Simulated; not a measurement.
**Simulated STM of 1T-SiSSe on Al(111)**

Wanted: filled- and empty-state images of 1T-SiSSe on Al(111).

Program: an electronic-structure code. Level of theory: plane-wave DFT, PBE-D3(BJ), built-in PAW, in the first sound run; inputs show where later runs differ. Results are calculated unless marked as measured.

## (1) Set-up

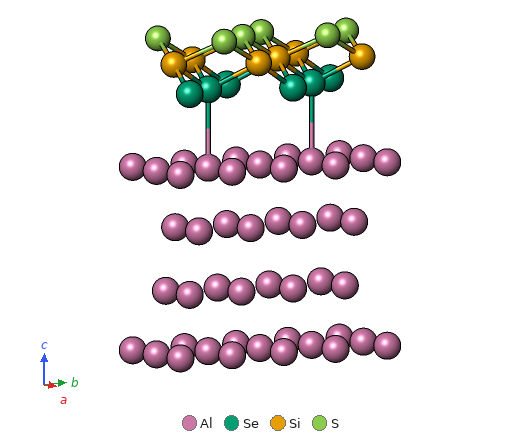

The cell as given, from the side, with the c axis up (aluminium pink, selenium teal, silicon orange, sulfur green). 1×2×1 cells are drawn. Some periodic images of atoms are drawn too.

The cell holds 25 atoms: 16 Al, 3 Se, 3 Si and 3 S. Its edges and angles: a = 5.898 Å, b = 5.898 Å, c = 28.938 Å, α = 90.0°, β = 90.0°, γ = 120.0°. Vacuum lies along c.

## (2) Relaxing the slab

The structure is relaxed first, because levels and dipoles at a surface follow the positions of the outer atoms.

Input file input.yaml:

```yaml
crystal:
  lattice:
    - [5.8976329998, 0.0, 0.0]
    - [-2.9488164999, 5.1075, 0.0]
    - [0.0, 0.0, 28.9384491683]
  atoms:
    - { symbol: Al, position: [0.0, 0.0, 0.2937268667] }
    - { symbol: Al, position: [0.0, 0.5, 0.2937268667] }
    - { symbol: Al, position: [0.5, 0.0, 0.2937268667] }
    - { symbol: Al, position: [0.5, 0.5, 0.2937268667] }
    - { symbol: Al, position: [0.33333333, 0.16666667, 0.3745283145] }
    - { symbol: Al, position: [0.33333333, 0.66666667, 0.3745283145] }
    - { symbol: Al, position: [0.83333333, 0.16666667, 0.3745283145] }
    - { symbol: Al, position: [0.83333333, 0.66666667, 0.3745283145] }
    - { symbol: Al, position: [0.16666667, 0.33333333, 0.4553297623] }
    - { symbol: Al, position: [0.16666667, 0.83333333, 0.4553297623] }
    - { symbol: Al, position: [0.66666667, 0.33333333, 0.4553297623] }
    - { symbol: Al, position: [0.66666667, 0.83333333, 0.4553297623] }
    - { symbol: Al, position: [0.0, 0.0, 0.5361312101] }
    - { symbol: Al, position: [0.0, 0.5, 0.5361312101] }
    - { symbol: Al, position: [0.5, 0.0, 0.5361312101] }
    - { symbol: Al, position: [0.5, 0.5, 0.5361312101] }
    - { symbol: Se, position: [0.5, 0.5, 0.639799516] }
    - { symbol: Se, position: [0.83333333, 0.16666667, 0.639799516] }
    - { symbol: Se, position: [0.16666667, 0.83333334, 0.639799516] }
    - { symbol: Si, position: [0.5, 0.16666667, 0.6753652161] }
    - { symbol: Si, position: [0.83333333, 0.83333334, 0.6753652161] }
    - { symbol: Si, position: [0.16666667, 0.5, 0.6753652161] }
    - { symbol: S, position: [0.5, 0.83333334, 0.7062731333] }
    - { symbol: S, position: [0.83333333, 0.5, 0.7062731333] }
    - { symbol: S, position: [0.16666667, 0.16666667, 0.7062731333] }
kpoints:
  mp_grid: { grid: [6, 6, 1] }
hamiltonian:
  xc: pbe
  dispersion: d3bj
scf:
  occupations: { method: fermi_dirac, width: 0.1 }
  convergence: { dr2_threshold: 1.0e-08 }
efield:
  axis: 3
  dipole_correction: true
  ramp_position: 0.97
  ramp_width: 0.06
relax:
  f_tol: 0.015
  max_steps: 90
  constraints: [{ sites: [0, 1, 2, 3, 4, 5, 6, 7] }]
output:
  write_potential: true
  write_density: true
  volumetric_format: npy
```

Run with:

```sh
$ dft run input.yaml --threads 4 --pin off --max-ram 6144MiB --backend cpu --events-out ev --progress --plain --runs-dir out
```

Numbers of over 12 decimals in the logs are rounded to 6 here.

Output:

```text
Engine: dft, x86_64-unknown-linux-gnu
Pseudopotentials: kind: paw
Pseudopotential: Al, paw, valence charge 3, recommended cutoff 420 eV (normal), Al.paw
Pseudopotential: Se, paw, valence charge 16, recommended cutoff 420 eV (normal), Se.paw
Pseudopotential: Si, paw, valence charge 4, recommended cutoff 420 eV (normal), Si.paw
Pseudopotential: S, paw, valence charge 6, recommended cutoff 420 eV (normal), S.paw
Functional definition: PBE
  parameter kappa = 0.804
  parameter beta = 0.066725
  exchange = pbe_x(kappa = kappa, mu = beta*pi^2/3)
  correlation = pbe_c(beta = beta)
Crystal: 25 atoms, lattice volume = 871.689 Å³
Basis set: ecut = 420 eV, 16849 PW (Γ), exchange–correlation on 80×80×400 points (8 copies of the dense FFT grid, shifted against one another)
Bands: 88, of which v1, the nominal top of the filled ones, is band 63 counted from 1 (62 counted from 0)
Symmetry: 3 space group operations
Space group: P3 (ITA 143), of the structure as read, at distance tolerance 9.6e-5 Å
k-points: 8 of 36 (time reversal used)
Non-local potential: Al, projectors of the file, l = 0: 2, l = 1: 2, l = 2: 1
Non-local potential: Se, projectors of the file, l = 0: 2, l = 1: 2, l = 2: 3, l = 3: 1
Non-local potential: Si, projectors of the file, l = 0: 2, l = 1: 2, l = 2: 2
Non-local potential: S, projectors of the file, l = 0: 2, l = 1: 2, l = 2: 2
PAW form: soft (Blöchl's): semilocal exchange-correlation on the pseudo side does not see the compensation charge
PAW one-centre angular grid: Al, 110 points (default); XC on 64 Gauss nodes
PAW one-centre angular grid: Se, 590 points (default); XC on 64 Gauss nodes
PAW one-centre angular grid: Si, 110 points (default); XC on 64 Gauss nodes
PAW one-centre angular grid: S, 110 points (default); XC on 64 Gauss nodes
Initial density: superposition of atomic densities (neutral atoms: chi_scale 0, normalization atom), corrected by the library's trained network
Initial wavefunctions: pseudopotential atomic-orbital guess
Functional: x = pbe(κ = 0.804, μ = 0.219515), c = pbe(β = 0.066725)
SCF iter   1: F=—  HF=-29621.408160 eV  |F-HF|=—  |Δ(HF+E_count)|=         —  Δρ=2.58e-3  dr2=2.51e-1  ethr=1.77e-3  p=-0.024 e·Å  D=-5.06e-3 V/Å  ΔV_dip=0.15 eV  dr2_dipole=7.58e-3  V_vac-E_F(+/−)=4.08/3.93 eV  ⟨swp⟩=8.9  Hψ=4051  notcnv=0  defer=12
efield: sawtooth ramp at fractional position 0.9700 (set: `efield.ramp_position`, or a place that a band, a saddle search or an elastic batch's reference lends), width 0.0600; the density the first Hamiltonian is built on has a dipole p = -0.024 e·Å; the dipole correction subtracts the counter field D = -5.06e-3 V/Å, which shifts the + side's vacuum level by +0.15 eV against the − side's; the planar-averaged density in the ramp window peaks in size at 2.8e-5 e/Å³
preconditioner: auto → LDOS  [metal: Δε(μ)=0.047 eV  Ē_g=7.728 eV  σ=0.100 eV  W_gap=0.12  n_scr=108 (ndim 8)  ℏωp=12.0 eV  f_vac=0.449  D(μ)=7.57/eV (n_scr^D=28)  β→1.0]
SCF iter   2: F=—  HF=-29621.396808 eV  |F-HF|=—  |Δ(HF+E_count)|=   1.14e-2  Δρ=1.99e-3  dr2=2.11e-1  ethr=1.99e-4  p=-0.127 e·Å  D=-2.65e-2 V/Å  ΔV_dip=0.77 eV  dr2_dipole=1.28e-4  V_vac-E_F(+/−)=4.72/3.95 eV  ⟨swp⟩=3.2  Hψ=1490  notcnv=0  defer=29
SCF iter   3: F=—  HF=-29621.363468 eV  |F-HF|=—  |Δ(HF+E_count)|=   3.33e-2  Δρ=4.20e-4  dr2=4.32e-3  ethr=1.67e-4  p=-0.076 e·Å  D=-1.58e-2 V/Å  ΔV_dip=0.46 eV  dr2_dipole=1.45e-3  V_vac-E_F(+/−)=4.41/3.95 eV  ⟨swp⟩=2.5  Hψ=1142  notcnv=0  defer=29
SCF iter   4: F=—  HF=-29621.363384 eV  |F-HF|=—  |Δ(HF+E_count)|=   8.43e-5  Δρ=1.62e-4  dr2=7.96e-4  ethr=3.43e-6  p=-0.087 e·Å  D=-1.80e-2 V/Å  ΔV_dip=0.52 eV  dr2_dipole=1.35e-4  V_vac-E_F(+/−)=4.47/3.95 eV  ⟨swp⟩=2.6  Hψ=1112  notcnv=0  defer=29
SCF iter   5: F=—  HF=-29621.363306 eV  |F-HF|=—  |Δ(HF+E_count)|=   7.84e-5  Δρ=3.66e-5  dr2=2.57e-5  ethr=6.32e-7  p=-0.086 e·Å  D=-1.78e-2 V/Å  ΔV_dip=0.52 eV  dr2_dipole=7.73e-6  V_vac-E_F(+/−)=4.46/3.95 eV  ⟨swp⟩=2.0  Hψ=1025  notcnv=0  defer=29
SCF iter   6: F=—  HF=-29621.363219 eV  |F-HF|=—  |Δ(HF+E_count)|=   8.62e-5  Δρ=1.23e-5  dr2=2.08e-6  ethr=2.04e-8  p=-0.086 e·Å  D=-1.79e-2 V/Å  ΔV_dip=0.52 eV  dr2_dipole=1.91e-7  V_vac-E_F(+/−)=4.46/3.94 eV  ⟨swp⟩=3.0  Hψ=1551  notcnv=0  defer=29
SCF iter   7: F=—  HF=-29621.363158 eV  |F-HF|=—  |Δ(HF+E_count)|=   6.14e-5  Δρ=4.74e-6  dr2=2.18e-7  ethr=1.65e-9  p=-0.086 e·Å  D=-1.79e-2 V/Å  ΔV_dip=0.52 eV  dr2_dipole=1.12e-8  V_vac-E_F(+/−)=4.46/3.94 eV  ⟨swp⟩=2.0  Hψ=1043  notcnv=0  defer=26
SCF iter   8: F=—  HF=-29621.363158 eV  |F-HF|=—  |Δ(HF+E_count)|=   3.62e-7  Δρ=1.48e-6  dr2=3.57e-8  ethr=1.73e-10  p=-0.086 e·Å  D=-1.79e-2 V/Å  ΔV_dip=0.52 eV  dr2_dipole=4.63e-10  V_vac-E_F(+/−)=4.46/3.94 eV  ⟨swp⟩=2.0  Hψ=1072  notcnv=0  defer=26
SCF iter   9: F=-29621.363158 eV  HF=-29621.363158 eV  |F-HF|=9.46e-9  |Δ(HF+E_count)|=   2.79e-8  Δρ=3.36e-7  dr2=1.54e-9  ethr=7.94e-12  p=-0.086 e·Å  D=-1.79e-2 V/Å  ΔV_dip=0.52 eV  dr2_dipole=1.19e-11  V_vac-E_F(+/−)=4.46/3.94 eV  ⟨swp⟩=10.0  Hψ=4859  notcnv=0
SCF 1 converged in 9 iterations: F = -29621.363158 eV  dr2 = 1.54e-9
  greatest PAW one-centre occupation: 1.000 electrons in one spin orbital (limit 2), on the Se atom at site 16 (counted from 0), in its partial waves of l = 2
relax step   1: F+E_penalty+E_count = -29621.36315849 eV  Δ(F+E_penalty+E_count) = +0.000e0 eV  max|allowed force component| = 6.876e0 eV/Å  Δτ_max = 0.0000 Å  (9 SCF iters, accepted)
Initial density: handed on by an earlier stage of this run
Initial wavefunctions: those handed on with the density
iter 1 solved again at ethr=3.39e-4 eV; its pass at ethr=3.10e-3 eV (dr2=4.27e-1 eV) is discarded
SCF iter   1: F=—  HF=-29626.679861 eV  |F-HF|=—  |Δ(HF+E_count)|=         —  Δρ=5.86e-3  dr2=4.34e-1  ethr=3.39e-4  p=-0.086 e·Å  D=-1.79e-2 V/Å  ΔV_dip=0.52 eV  dr2_dipole=5.47e-2  V_vac-E_F(+/−)=4.50/3.98 eV  ⟨swp⟩=1.1  Hψ=3393  notcnv=0  defer=20
efield: sawtooth ramp at fractional position 0.9700 (set: `efield.ramp_position`, or a place that a band, a saddle search or an elastic batch's reference lends), width 0.0600; the density the first Hamiltonian is built on has a dipole p = -0.086 e·Å; the dipole correction subtracts the counter field D = -1.79e-2 V/Å, which shifts the + side's vacuum level by +0.52 eV against the − side's; the planar-averaged density in the ramp window peaks in size at 5.6e-6 e/Å³
preconditioner: auto → LDOS  [metal: Δε(μ)=0.093 eV  Ē_g=7.918 eV  σ=0.100 eV  W_gap=0.23  n_scr=108 (ndim 8)  ℏωp=12.2 eV  f_vac=0.443  D(μ)=7.65/eV (n_scr^D=28)  β→1.0]
[...]
efield: sawtooth ramp at fractional position 0.9700 (set: `efield.ramp_position`, or a place that a band, a saddle search or an elastic batch's reference lends), width 0.0600; the density the first Hamiltonian is built on has a dipole p = -0.116 e·Å; the dipole correction subtracts the counter field D = -2.40e-2 V/Å, which shifts the + side's vacuum level by +0.69 eV against the − side's; the planar-averaged density in the ramp window peaks in size at 4.8e-6 e/Å³
preconditioner: auto → LDOS  [metal: Δε(μ)=0.022 eV  Ē_g=7.952 eV  σ=0.100 eV  W_gap=0.06  n_scr=108 (ndim 8)  ℏωp=12.3 eV  f_vac=0.444  D(μ)=7.70/eV (n_scr^D=28)  β→1.0]
SCF iter   2: F=—  HF=-29629.129108 eV  |F-HF|=—  |Δ(HF+E_count)|=   2.84e-4  Δρ=2.12e-5  dr2=1.01e-5  ethr=2.34e-8  p=-0.115 e·Å  D=-2.39e-2 V/Å  ΔV_dip=0.69 eV  dr2_dipole=1.60e-8  V_vac-E_F(+/−)=4.81/4.12 eV  ⟨swp⟩=2.9  Hψ=1469  notcnv=0  defer=31
SCF iter   3: F=—  HF=-29629.129048 eV  |F-HF|=—  |Δ(HF+E_count)|=   6.02e-5  Δρ=8.40e-6  dr2=1.65e-6  ethr=7.99e-9  p=-0.115 e·Å  D=-2.40e-2 V/Å  ΔV_dip=0.69 eV  dr2_dipole=2.83e-8  V_vac-E_F(+/−)=4.81/4.12 eV  ⟨swp⟩=2.4  Hψ=1053  notcnv=0  defer=31
SCF iter   4: F=—  HF=-29629.129047 eV  |F-HF|=—  |Δ(HF+E_count)|=   4.00e-7  Δρ=1.43e-6  dr2=4.15e-8  ethr=1.31e-9  p=-0.115 e·Å  D=-2.40e-2 V/Å  ΔV_dip=0.69 eV  dr2_dipole=4.19e-9  V_vac-E_F(+/−)=4.81/4.12 eV  ⟨swp⟩=2.6  Hψ=1090  notcnv=0  defer=31
SCF iter   5: F=-29629.129047 eV  HF=-29629.129047 eV  |F-HF|=1.02e-8  |Δ(HF+E_count)|=   1.71e-8  Δρ=4.08e-7  dr2=2.23e-9  ethr=7.94e-12  p=-0.115 e·Å  D=-2.40e-2 V/Å  ΔV_dip=0.69 eV  dr2_dipole=1.92e-11  V_vac-E_F(+/−)=4.81/4.12 eV  ⟨swp⟩=9.8  Hψ=4686  notcnv=0
SCF 9 converged in 5 iterations: F = -29629.129047 eV  dr2 = 2.23e-9
relax step   9: F+E_penalty+E_count = -29629.12904741 eV  Δ(F+E_penalty+E_count) = -5.432e-5 eV  max|allowed force component| = 5.234e-3 eV/Å  Δτ_max = 0.0022 Å  (5 SCF iters, accepted)
NSCF: frozen V_eff on 8 k-points
the band table was solved once a step of the walk had ended and its energy, with any forces and stress, was formed, with the checks that follow a solve (4073 applications of the Hamiltonian). They found nothing against the state; the energy, forces and stress were not computed again (output.eigenvalues in the input reference)
WARN: The output density's exchange-correlation potential varies sharply where the density is thin. Do not read a vacuum level from v_tot or v_xc, or from such a field of the output density. On a cell that repeats whose density bears no net charge and no dipole along the vacuum's axis use v_es (v_loc + v_h of the components); under efield.dipole_correction with no amplitude use v_es + v_field, which holds any externa [...]
SCF converged after 5 iterations
Free energy (F): -29629.129047 eV
Harris-Foulkes:  -29629.129047 eV  (|F-HF|=1.02e-8)
Internal energy: -29628.874565 eV  (E = F + TS)
E sigma→0 (E₀):  -29629.001806 eV
Entropy (-TS):   -0.254483 eV (-10.179 meV/atom)
Fermi energy:    2.000352 eV
Dipole field:    D = -0.023957 V/Å  (p = -0.115409 e·Å, saw-weighted, corrected)
Work function:   Φ+ = 4.8124 eV   Φ− = 4.1191 eV
Levels:          The Fermi level and band energies are counted from a zero that moves with the ramp; work functions are not
--- Per-component energies (eV) ---
  E_band       = -1728.512658
  E_kinetic    = 1153.672588
  E_local      = -85396.457092  (includes V_loc(G=0)·N_el)
  E_nonlocal   = -1461.740609
  E_hartree    = 42274.081926
  E_xc         = -1400.696653
  E_vxc        = -1154.773774  (∫ρ·V_xc dr)
  E_paw        = -16548.041731  (= ΣΔE_a)
  E_vpaw       = 577.620213  (= ΣTr[D̂ρ^β])
  E_aug_tail   = -0.001842  (compensation charges beyond the density's cutoff)
  E_efield     = 0.001382  (sawtooth field / dipole correction)
  E_vefield    = 5.004563  (∫n·V_field dr)
  E_ewald      = 31757.714306
  E_disp       = -7.406841  (pairwise vdW)
  E_smearing   = -0.254483  (= −TS)
  E_closure    = -0.000000  (closes the sum)
  Σ components = -29629.129047   (vs F -29629.129047, Δ=0.00e0)
--- Forces (eV/Å), atoms counted from 1 ---
  atom   1  Al    -0.00639682    -0.01725551     0.16914551
  atom   2  Al     0.01814212     0.00308794     0.16914551
  atom   3  Al    -0.01174530     0.01416757     0.16914551
  atom   4  Al    -0.00000000     0.00000000     0.17346538
  atom   5  Al     0.00163645     0.02623435    -0.16694537
  atom   6  Al     0.02190139    -0.01453439    -0.16694537
  atom   7  Al     0.00000000     0.00000000    -0.18059203
  atom   8  Al    -0.02353784    -0.01169996    -0.16694537
  atom   9  Al    -0.00009419     0.00015807    -0.00075197
  atom  10  Al    -0.00000000    -0.00000000     0.00017505
  atom  11  Al    -0.00008980    -0.00016060    -0.00075197
  atom  12  Al     0.00018398     0.00000253    -0.00075197
  atom  13  Al    -0.00023625     0.00042097     0.00040409
  atom  14  Al    -0.00024645    -0.00041509     0.00040409
  atom  15  Al     0.00048270    -0.00000589     0.00040409
  atom  16  Al     0.00000000    -0.00000000     0.00219965
  atom  17  Se     0.00000000     0.00000000     0.00520712
  atom  18  Se     0.00000000     0.00000000    -0.00000661
  atom  19  Se     0.00000000    -0.00000000     0.00095648
  atom  20  Si    -0.00332433     0.00412383    -0.00488210
  atom  21  Si    -0.00190918    -0.00494087    -0.00488210
  atom  22  Si     0.00523351     0.00081704    -0.00488210
  atom  23  S      0.00080841    -0.00119563     0.00255601
  atom  24  S     -0.00143965    -0.00010229     0.00255601
  atom  25  S      0.00063124     0.00129792     0.00255601
  max |Σ_I F_I| component: 1.65e-5 eV/Å
--- Band table (eV; the first three rows and the last of 8) ---
  k-point 0: bands = [... 59 lower, 0.4740, 0.8030, 0.8030, 1.6566, 1.6566, 2.2499, 2.2499, 2.5478, ... 21 higher]
  k-point 1: bands = [... 59 lower, 0.7310, 0.8502, 1.1808, 1.2930, 1.6735, 1.9847, 2.3841, 2.7092, ... 21 higher]
  k-point 2: bands = [... 59 lower, 1.2069, 1.4728, 1.8263, 2.0069, 2.2030, 2.3243, 2.5461, 2.9021, ... 21 higher]
  k-point 7: bands = [... 59 lower, 1.2548, 1.5756, 1.6796, 1.8397, 2.1495, 2.2922, 2.4293, 3.7101, ... 21 higher]
--- Relaxed structure (9 steps of the walk, 9 accepted, 0 SCFs on fresh bases) ---
  F+E_penalty+E_count = -29629.12904741 eV   max|allowed force component| = 5.234e-3 eV/Å
  atoms:
    - { symbol: Al, position: [0, -2.294460942098348e-17, 0.2937268667] }
    - { symbol: Al, position: [-5.551115123125783e-17, 0.500000, 0.2937268667] }
    - { symbol: Al, position: [0.500000, -2.294460942098348e-17, 0.2937268667] }
    - { symbol: Al, position: [0.5, 0.500000, 0.2937268667] }
    - { symbol: Al, position: [0.333333, 0.166667, 0.374528] }
    - { symbol: Al, position: [0.333333, 0.666667, 0.374528] }
    - { symbol: Al, position: [0.833333, 0.166667, 0.374528] }
    - { symbol: Al, position: [0.833333, 0.666667, 0.374528] }
    - { symbol: Al, position: [0.165365, 0.331232, 0.451368] }
    - { symbol: Al, position: [0.166667, 0.833333, 0.452039] }
    - { symbol: Al, position: [0.668768, 0.334132, 0.451368] }
    - { symbol: Al, position: [0.665868, 0.834635, 0.451368] }
    - { symbol: Al, position: [8.769024378216684e-5, -0.00102207, 0.530134] }
    - { symbol: Al, position: [0.00102207, 0.501110, 0.530134] }
    - { symbol: Al, position: [0.498890, -8.769024378218593e-5, 0.530134] }
    - { symbol: Al, position: [0.5, 0.500000, 0.530061] }
    - { symbol: Se, position: [0.5, 0.500000, 0.617713] }
    - { symbol: Se, position: [0.833333, 0.166667, 0.615002] }
    - { symbol: Se, position: [0.166667, 0.833333, 0.615427] }
    - { symbol: Si, position: [0.499612, 0.163129, 0.668654] }
    - { symbol: Si, position: [0.836871, 0.836483, 0.668654] }
    - { symbol: Si, position: [0.163517, 0.500388, 0.668654] }
    - { symbol: S, position: [0.499967, 0.830273, 0.712309] }
    - { symbol: S, position: [0.830306, 0.500033, 0.712309] }
    - { symbol: S, position: [0.169727, 0.169694, 0.712309] }
```

The job ended after 69 s (4 threads of Intel Xeon Platinum 8559C (Emerald Rapids), shared host; peak memory 2 GiB; 4.3 min of CPU time).

The steps of the relaxation:

```csv
step,energy less that of the first step (eV),largest force component (eV/Å)
1,0.0000,6.8761
2,-5.2089,3.7050
3,-7.5136,0.9281
4,-7.6604,0.9314
5,-7.7559,0.1005
6,-7.7642,0.0932
7,-7.7655,0.0330
8,-7.7658,0.0157
9,-7.7659,0.0052
```

Forces are held to the 3 operations that the run works with; a distortion that breaks them can't arise in this run.

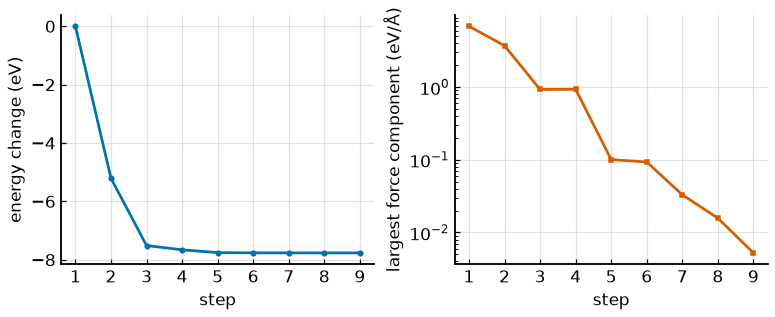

Energy and largest force along the relaxation.

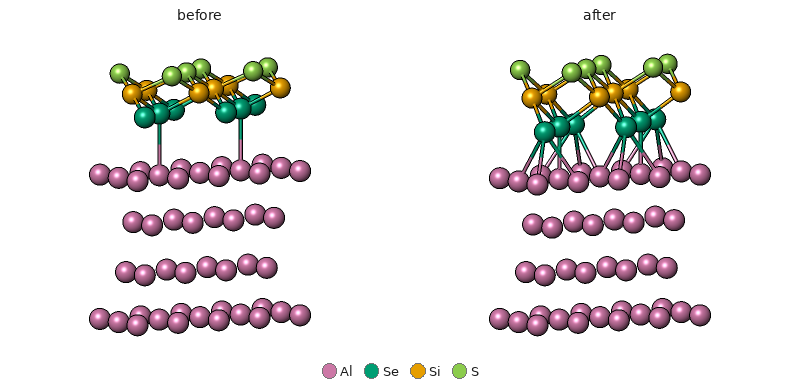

Before and after, at one scale. Bonds to atoms that aren't drawn are left out.

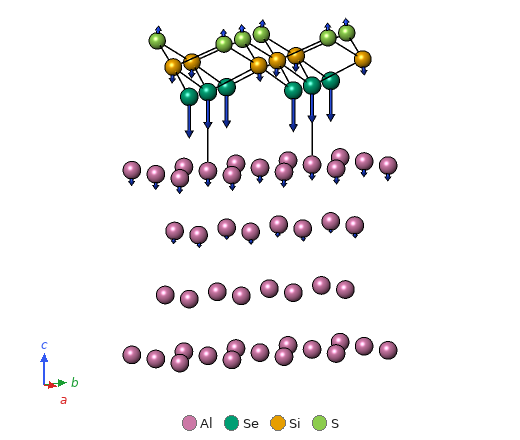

Displacements in the relaxation, exaggerated; the longest in the cell stands for 0.72 Å. 1×2×1 cells are drawn. Some periodic images of atoms are drawn too.

The atoms that moved most (Å):

```csv
atom,dx,dy,dz,length
Se18,0.000,0.000,-0.718,0.718
Se19,0.000,0.000,-0.705,0.705
Se17,0.000,0.000,-0.639,0.639
Si22,-0.020,0.002,-0.194,0.195
Si20,0.008,-0.018,-0.194,0.195
Si21,0.012,0.016,-0.194,0.195
Al16,0.000,0.000,-0.176,0.176
S23,0.009,-0.016,0.175,0.176
```

Final coordinates:

```cif
data_structure
_symmetry_space_group_name_H-M 'P 1'
_symmetry_Int_Tables_number 1
_cell_length_a 5.8976
_cell_length_b 5.8976
_cell_length_c 28.9384
_cell_angle_alpha 90.000
_cell_angle_beta 90.000
_cell_angle_gamma 120.000
_cell_volume 871.69
loop_
_atom_site_label
_atom_site_type_symbol
_atom_site_fract_x
_atom_site_fract_y
_atom_site_fract_z
_atom_site_occupancy
Al1 Al 0.00000 0.00000 0.29373 1
Al2 Al 0.00000 0.50000 0.29373 1
Al3 Al 0.50000 0.00000 0.29373 1
Al4 Al 0.50000 0.50000 0.29373 1
Al5 Al 0.33333 0.16667 0.37453 1
Al6 Al 0.33333 0.66667 0.37453 1
Al7 Al 0.83333 0.16667 0.37453 1
Al8 Al 0.83333 0.66667 0.37453 1
Al9 Al 0.16536 0.33123 0.45137 1
Al10 Al 0.16667 0.83333 0.45204 1
Al11 Al 0.66877 0.33413 0.45137 1
Al12 Al 0.66587 0.83464 0.45137 1
Al13 Al 0.00009 0.99898 0.53013 1
Al14 Al 0.00102 0.50111 0.53013 1
Al15 Al 0.49889 0.99991 0.53013 1
Al16 Al 0.50000 0.50000 0.53006 1
Se17 Se 0.50000 0.50000 0.61771 1
Se18 Se 0.83333 0.16667 0.61500 1
Se19 Se 0.16667 0.83333 0.61543 1
Si20 Si 0.49961 0.16313 0.66865 1
Si21 Si 0.83687 0.83648 0.66865 1
Si22 Si 0.16352 0.50039 0.66865 1
S23 S 0.49997 0.83027 0.71231 1
S24 S 0.83031 0.50003 0.71231 1
S25 S 0.16973 0.16969 0.71231 1
```

This step gave:

- energy at zero smearing: -29629.0018 eV
- work function, upper face: 4.812 eV
- work function, lower face: 4.119 eV
- dipole along the normal: -0.1154 e·Å
- step between the vacuum levels: 0.6933 eV

The relaxation took 9 steps and lowered the energy by 7.8 eV; the largest force on the free atoms ends at 0.0052 eV/Å.

The work function of the upper face is 4.81 eV.

[end of part 1 of 3]

[Logs are printed without paths, hosts, clocks, repeated set-up lines and the standing remarks that a program may print on its own settings, such as how far it seeks lower states.]

[Hosts, paths, dates, database ids (printed as entryN), source tags and the programs' standing remarks are cut or masked in the printed files.]
